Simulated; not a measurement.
# The atoms of 60La₂O₃–40B₂O₃ (mol %) glass

A 60La₂O₃–40B₂O₃ (mol %) glass at 5.89 g/cm³. 100 atoms were held at 2800 K for 0.75 ps with the machine-learned potential MACE-MP-0b2 and cooled to 300 K within 5 ps, which gives the atoms little time to settle. After that cell and atoms were relaxed with LDA, which took the density from 5.53 to 5.89 g/cm³. The frame is the periodic cell; solids at its faces reach over the edge.

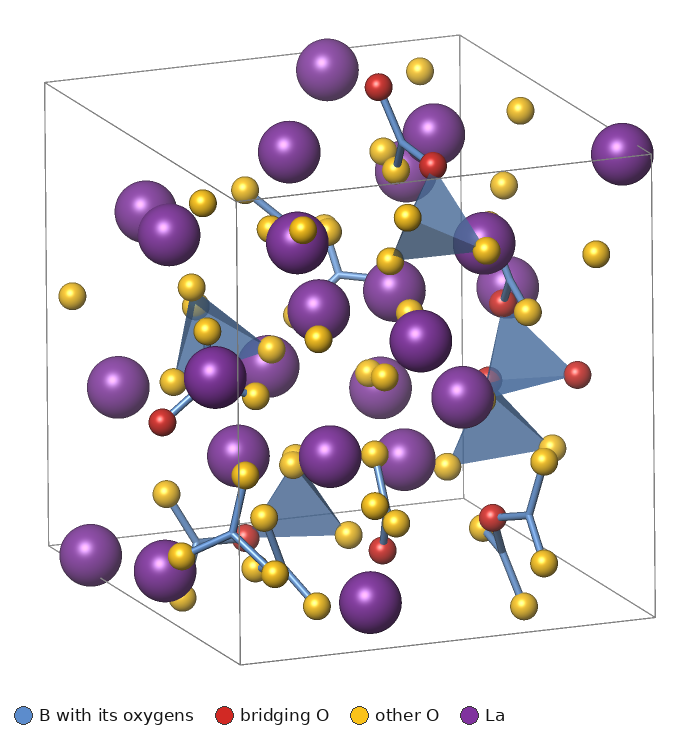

Each solid has a B atom inside and that atom's oxygens at its corners; atoms with fewer than four oxygens are drawn with sticks. 7 of the 60 oxygens (red) bridge: they belong to two or more such atoms. The other 53 (yellow) don't. Neighbouring groups share one corner each, never an edge.

Values given without a source come from calculations.

Measured cost: 16 min on 4 threads of Arm Neoverse N1, shared host (cell relaxation, LDA, La6B4O15, 100 atoms, k-mesh 1×1×1, cutoff 420 eV).
